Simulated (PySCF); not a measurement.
## Run report: B$_{2}$Cl$_{4}$, geometry relaxation (part 1 of 2)

B$_{2}$Cl$_{4}$ (13701-67-2), SMILES ClB(Cl)B(Cl)Cl, computed with HF/6-31G*, RHF (PySCF 2.14.0).

The geometry comes from this level: GFN2-xTB symmetrised.

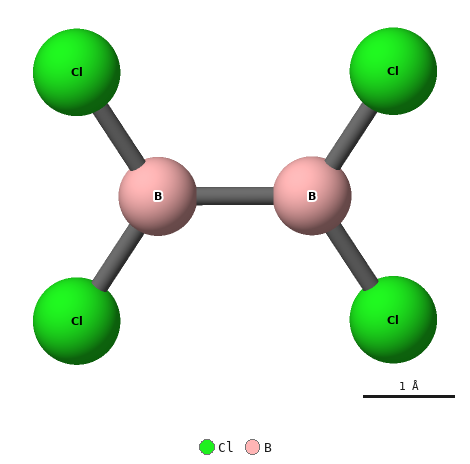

The input geometry (ball-and-stick view, seen at a tilt). Bond lengths as drawn: B–B 1.71 Å and B–Cl 1.72 Å.

### Input (input.py)
```python
from pyscf import gto, scf, symm
from pyscf.hessian import thermo
from pyscf.geomopt.geometric_solver import kernel as optimise

molecule = gto.Mole()
molecule.atom = '''
Cl      -1.777308      -1.362661       0.461649
B       -0.195791      -0.687525       0.467878
Cl       0.972255      -1.464850       1.462095
B        0.195744       0.687635      -0.467736
Cl       1.778434       1.360039      -0.465031
Cl      -0.973382       1.467473      -1.458712
'''
molecule.charge = 0
molecule.basis = '6-31g*'
molecule.spin = 0
molecule.max_memory = 1860
molecule.verbose = 3
molecule.build()

mf = scf.RHF(molecule)
mf.conv_tol = 1e-10
converged, mol_eq = optimise(mf, maxsteps=80)
print('converged:', converged)
print(mol_eq.tostring())

mf.reset(mol_eq)
molecule = mol_eq
mf.kernel()
e_tot = mf.e_tot
print('E = %.10f Eh' % e_tot)
hess = mf.Hessian().kernel()
modes = thermo.harmonic_analysis(molecule, hess)
thermo.dump_normal_mode(molecule, modes)
symm.geom.TOLERANCE = 1e-3  # for the symmetry number
th = thermo.thermo(mf, modes['freq_au'], 298.15, 101325)
thermo.dump_thermo(molecule, th)
```

Launch command:
```bash
OMP_NUM_THREADS=1 python input.py
```

### Log
```
#|     Arguments passed to driver run_optimizer():      |#
customengine              <pyscf.geomopt.geometric_solver.PySCFEngine object>
maxiter                   80
----------------------------------------------------------
Custom engine selected.
Bonds will be generated from interatomic distances less than 1.20 times sum of covalent radii
18 internal coordinates being used (instead of 18 Cartesians)
Internal coordinate system (atoms numbered from 1):
Distance 1-2
Distance 2-3
Distance 2-4
Distance 4-5
Distance 4-6
Angle 1-2-4
Angle 3-2-4
Angle 2-4-6
Angle 5-4-6
Out-of-Plane 2-1-3-4
Out-of-Plane 4-2-5-6
Dihedral 1-2-4-5
Dihedral 1-2-4-6
Dihedral 3-2-4-5
Dihedral 3-2-4-6
Translation-X 1-6
Translation-Y 1-6
Translation-Z 1-6
Rotation-A 1-6
Rotation-B 1-6
Rotation-C 1-6
<class 'geometric.internal.Distance'> : 5
<class 'geometric.internal.Angle'> : 4
<class 'geometric.internal.OutOfPlane'> : 2
<class 'geometric.internal.Dihedral'> : 4
<class 'geometric.internal.TranslationX'> : 1
<class 'geometric.internal.TranslationY'> : 1
<class 'geometric.internal.TranslationZ'> : 1
<class 'geometric.internal.RotationA'> : 1
<class 'geometric.internal.RotationB'> : 1
<class 'geometric.internal.RotationC'> : 1
> ===== Optimization Info: ====
> Job type: Energy minimization
> Maximum number of optimization cycles: 80
> Initial / maximum trust radius (Angstrom): 0.100 / 0.300
> Convergence Criteria:
> Will converge when all 5 criteria are reached:
>  |Delta-E| < 1.00e-06
>  RMS-Grad  < 3.00e-04
>  Max-Grad  < 4.50e-04
>  RMS-Disp  < 1.20e-03
>  Max-Disp  < 1.80e-03
> === End Optimization Info ===

Geometry optimization cycle 1
Cartesian coordinates (Angstrom)
 Atom        New coordinates             dX        dY        dZ
  Cl  -1.777308  -1.362661   0.461649    0.000000  0.000000  0.000000
   B  -0.195791  -0.687525   0.467878    0.000000  0.000000  0.000000
  Cl   0.972255  -1.464850   1.462095    0.000000  0.000000  0.000000
   B   0.195744   0.687635  -0.467736    0.000000  0.000000  0.000000
  Cl   1.778434   1.360039  -0.465031    0.000000  0.000000  0.000000
  Cl  -0.973382   1.467473  -1.458712    0.000000  0.000000  0.000000

WARN: Mole.unit (angstrom) is changed to Bohr

converged SCF energy = -1887.44379147138
--------------- RHF_Scanner gradients ---------------
         x                y                z
0 Cl     0.0189665691     0.0046482910     0.0027534883
1 B    -0.0001551799    -0.0005443788     0.0003749205
2 Cl    -0.0159515055     0.0059399118    -0.0099617761
3 B     0.0001539212     0.0005483350    -0.0003693824
4 Cl    -0.0189830088    -0.0046103973    -0.0027044612
5 Cl     0.0159692039    -0.0059817618     0.0099072109
----------------------------------------------
cycle 1: E = -1887.44379147  dE = -1887.44  norm(grad) = 0.0394548
Step    0 : Gradient = 1.611e-02/1.972e-02 (rms/max) Energy = -1887.4437914714
Hessian Eigenvalues: 2.30000e-02 2.78365e-02 2.84409e-02 ... 3.36304e-01 3.36306e-01 3.36307e-01

Geometry optimization cycle 2
Cartesian coordinates (Angstrom)
 Atom        New coordinates             dX        dY        dZ
  Cl  -1.834326  -1.344727   0.428311   -0.057018  0.017934 -0.033338
   B  -0.203126  -0.713694   0.485570   -0.007335 -0.026169  0.017692
  Cl   1.058839  -1.429483   1.464025    0.086584  0.035367  0.001930
   B   0.182236   0.692215  -0.475858   -0.013508  0.004580 -0.008122
  Cl   1.814721   1.320254  -0.422468    0.036287 -0.039785  0.042563
  Cl  -1.018393   1.475546  -1.479436   -0.045011  0.008073 -0.020724
converged SCF energy = -1887.44559513816
--------------- RHF_Scanner gradients ---------------
         x                y                z
0 Cl    -0.0037932942     0.0040506347    -0.0044022348
1 B    -0.0001014019    -0.0070880289     0.0054458462
2 Cl     0.0065946624     0.0038015058    -0.0007448443
3 B    -0.0014527307     0.0021476235    -0.0021472210
4 Cl     0.0007685078    -0.0030391989     0.0026201180
5 Cl    -0.0020157434     0.0001274638    -0.0007716641
----------------------------------------------
cycle 2: E = -1887.44559514  dE = -0.00180367  norm(grad) = 0.0148755
Step    1 : Displace = 6.054e-02/9.355e-02 (rms/max) Trust = 1.000e-01 (=) Grad = 6.073e-03/8.939e-03 (rms/max) E (change) = -1887.4455951382 (-1.804e-03) Quality = 0.481
Hessian Eigenvalues: 2.29999e-02 2.78365e-02 2.84409e-02 ... 3.36305e-01 3.36306e-01 5.46616e-01

Geometry optimization cycle 3
Cartesian coordinates (Angstrom)
 Atom        New coordinates             dX        dY        dZ
  Cl  -1.817531  -1.380627   0.461471    0.016795 -0.035900  0.033160
   B  -0.199183  -0.702966   0.478617    0.003944  0.010727 -0.006952
  Cl   0.990755  -1.496669   1.493765   -0.068084 -0.067186  0.029740
   B   0.208998   0.710910  -0.481451    0.026762  0.018695 -0.005593
  Cl   1.829599   1.390320  -0.472242    0.014878  0.070066 -0.049774
  Cl  -1.012687   1.479144  -1.480017    0.005706  0.003598 -0.000581
converged SCF energy = -1887.44634154005
--------------- RHF_Scanner gradients ---------------
         x                y                z
0 Cl    -0.0018279712    -0.0027927396     0.0015633666
1 B    -0.0005264730     0.0001874593    -0.0003231163
2 Cl    -0.0002065749    -0.0028416352     0.0021293382
3 B     0.0004749181     0.0010969190    -0.0006860776
4 Cl     0.0045279755     0.0028768560    -0.0007260950
5 Cl    -0.0024418745     0.0014731405    -0.0019574160
----------------------------------------------
cycle 3: E = -1887.44634154  dE = -0.000746402  norm(grad) = 0.00835603
Step    2 : Displace = 6.005e-02/1.003e-01 (rms/max) Trust = 1.000e-01 (=) Grad = 3.411e-03/5.414e-03 (rms/max) E (change) = -1887.4463415401 (-7.464e-04) Quality = 0.523
Hessian Eigenvalues: 2.29998e-02 2.78365e-02 2.84409e-02 ... 3.36303e-01 3.36306e-01 6.31896e-01

Geometry optimization cycle 4
Cartesian coordinates (Angstrom)
 Atom        New coordinates             dX        dY        dZ
  Cl  -1.815656  -1.364602   0.449391    0.001875  0.016026 -0.012080
   B  -0.198789  -0.700198   0.476648    0.000394  0.002769 -0.001969
  Cl   1.006655  -1.471916   1.480091    0.015901  0.024753 -0.013674
   B   0.200281   0.699572  -0.475563   -0.008718 -0.011337  0.005889
  Cl   1.816919   1.365319  -0.457305   -0.012681 -0.025001  0.014937
  Cl  -1.009458   1.471935  -1.473119    0.003229 -0.007210  0.006898
converged SCF energy = -1887.44667092668
--------------- RHF_Scanner gradients ---------------
         x                y                z
0 Cl     0.0002693446     0.0001446682    -0.0000135103
1 B     0.0000792449     0.0002910429    -0.0001939761
2 Cl    -0.0003084374     0.0001059595    -0.0001965668
3 B    -0.0002013327    -0.0004321462     0.0002655791
4 Cl    -0.0002547545     0.0001218373    -0.0001686932
5 Cl     0.0004159351    -0.0002313618     0.0003071674
----------------------------------------------
cycle 4: E = -1887.44667093  dE = -0.000329387  norm(grad) = 0.00104603
Step    3 : Displace = 2.171e-02/3.247e-02 (rms/max) Trust = 1.000e-01 (=) Grad = 4.270e-04/5.665e-04 (rms/max) E (change) = -1887.4466709267 (-3.294e-04) Quality = 0.966
Hessian Eigenvalues: 2.29991e-02 2.78365e-02 2.84409e-02 ... 3.36304e-01 3.36833e-01 5.99588e-01

Geometry optimization cycle 5
Cartesian coordinates (Angstrom)
 Atom        New coordinates             dX        dY        dZ
  Cl  -1.815326  -1.367694   0.451474    0.000329 -0.003093  0.002083
   B  -0.199177  -0.700249   0.476520   -0.000388 -0.000052 -0.000128
  Cl   1.008380  -1.470188   1.479764    0.001724  0.001728 -0.000327
   B   0.198463   0.701179  -0.477406   -0.001818  0.001607 -0.001844
  Cl   1.817749   1.361136  -0.454213    0.000830 -0.004183  0.003093
  Cl  -1.010136   1.475927  -1.475996   -0.000678  0.003992 -0.002877
converged SCF energy = -1887.44667325078
--------------- RHF_Scanner gradients ---------------
         x                y                z
0 Cl     0.0000764955    -0.0000181880     0.0000511528
1 B     0.0002302049     0.0000252145     0.0000541339
2 Cl    -0.0000961421    -0.0000355225    -0.0000145285
3 B    -0.0001471493     0.0001301268    -0.0001484479
4 Cl     0.0000582719    -0.0001586375     0.0001525484
5 Cl    -0.0001216810     0.0000570067    -0.0000948587
----------------------------------------------
cycle 5: E = -1887.44667325  dE = -2.3241e-06  norm(grad) = 0.000464311
Step    4 : Displace = 3.696e-03/5.258e-03 (rms/max) Trust = 1.414e-01 (+) Grad = 1.896e-04/2.462e-04 (rms/max) E (change) = -1887.4466732508 (-2.324e-06) Quality = 0.507
Hessian Eigenvalues: 2.29080e-02 2.78368e-02 2.84409e-02 ... 3.36297e-01 4.82163e-01 6.03824e-01

Geometry optimization cycle 6
Cartesian coordinates (Angstrom)
 Atom        New coordinates             dX        dY        dZ
  Cl  -1.816350  -1.366925   0.450151   -0.001024  0.000770 -0.001323
   B  -0.199461  -0.700923   0.476960   -0.000284 -0.000674  0.000440
  Cl   1.008202  -1.470703   1.480487   -0.000177 -0.000515  0.000723
   B   0.199578   0.700652  -0.476629    0.001115 -0.000527  0.000777
  Cl   1.817894   1.363282  -0.456213    0.000146  0.002146 -0.002000
  Cl  -1.009911   1.474727  -1.474613    0.000225 -0.001200  0.001383
converged SCF energy = -1887.44667427616
--------------- RHF_Scanner gradients ---------------
         x                y                z
0 Cl    -0.0001230417     0.0000016192    -0.0000310382
1 B     0.0000162965    -0.0000995134     0.0000823317
2 Cl     0.0000706713    -0.0000053416     0.0000165666
3 B    -0.0000191420     0.0000422263    -0.0000385088
4 Cl     0.0000549301     0.0000553224    -0.0000134376
5 Cl     0.0000002858     0.0000056872    -0.0000159137
----------------------------------------------
cycle 6: E = -1887.44667428  dE = -1.02538e-06  norm(grad) = 0.000220287
Step    5 : Displace = 1.784e-03/2.932e-03 (rms/max) Trust = 1.414e-01 (=) Grad = 8.993e-05/1.302e-04 (rms/max) E (change) = -1887.4466742762 (-1.025e-06) Quality = 0.772
Hessian Eigenvalues: 2.26183e-02 2.78366e-02 2.84409e-02 ... 3.36162e-01 5.44133e-01 6.06655e-01

Geometry optimization cycle 7
Cartesian coordinates (Angstrom)
 Atom        New coordinates             dX        dY        dZ
  Cl  -1.815867  -1.367233   0.450108    0.000483 -0.000309 -0.000043
   B  -0.199417  -0.700598   0.476727    0.000044  0.000325 -0.000233
  Cl   1.007850  -1.470376   1.480555   -0.000353  0.000327  0.000068
   B   0.199484   0.700627  -0.476643   -0.000094 -0.000025 -0.000015
  Cl   1.817875   1.362750  -0.456248   -0.000019 -0.000532 -0.000035
  Cl  -1.009972   1.474940  -1.474356   -0.000061  0.000213  0.000257
converged SCF energy = -1887.44667442937
--------------- RHF_Scanner gradients ---------------
         x                y                z
0 Cl    -0.0000015183     0.0000053123     0.0000076768
1 B     0.0000358469     0.0000165248     0.0000000766
2 Cl    -0.0000242221    -0.0000004604    -0.0000205481
3 B    -0.0000299145    -0.0000198751     0.0000048614
4 Cl    -0.0000024431     0.0000130674     0.0000017063
5 Cl     0.0000222510    -0.0000145690     0.0000062271
----------------------------------------------
cycle 7: E = -1887.44667443  dE = -1.5321e-07  norm(grad) = 6.99714e-05
```

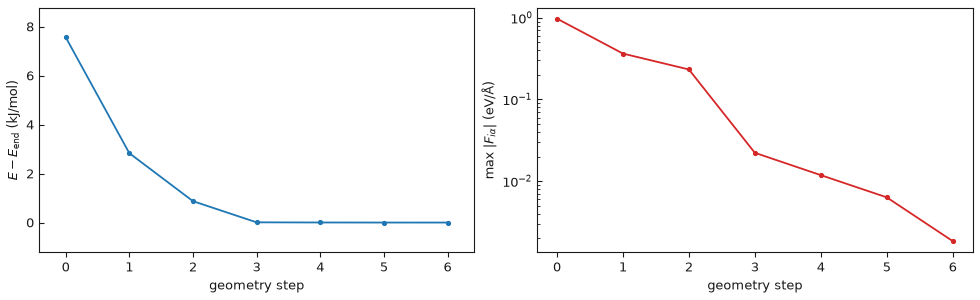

Progress of the relaxation, step by step (steps are counted from 0).

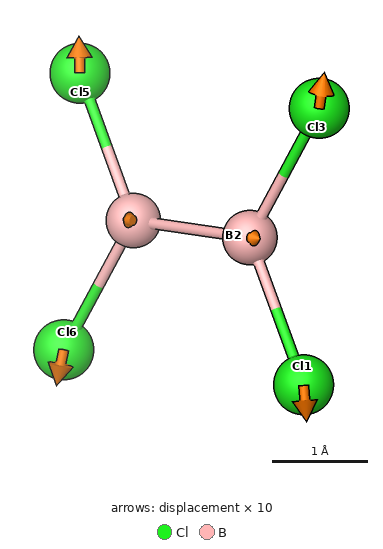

The starting structure with the displacements as orange arrows, magnified 10 times (ball-and-stick view, seen at a tilt). The two geometries are laid on each other by the best rigid fit. The largest moves after the best rigid fit, 0.041 Å, are those of Cl1, Cl3, Cl5 and Cl6. Largest moves by element: Cl 0.041 Å, B 0.016 Å. Distances before and after: B2–B4 1.709 → 1.741 Å, B2–Cl3 1.720 → 1.749 Å. Over 6 geometry steps the energy falls by 7.57 kJ/mol. The largest force component goes from 0.98 to 0.0018 eV/Å. (Atoms are counted from 1 in the order of the input.)

Cost: the PySCF run behind this (6 atoms in its input) took 4.4 min (wall time) on one thread of Arm Neoverse V2. The host was shared with other jobs.
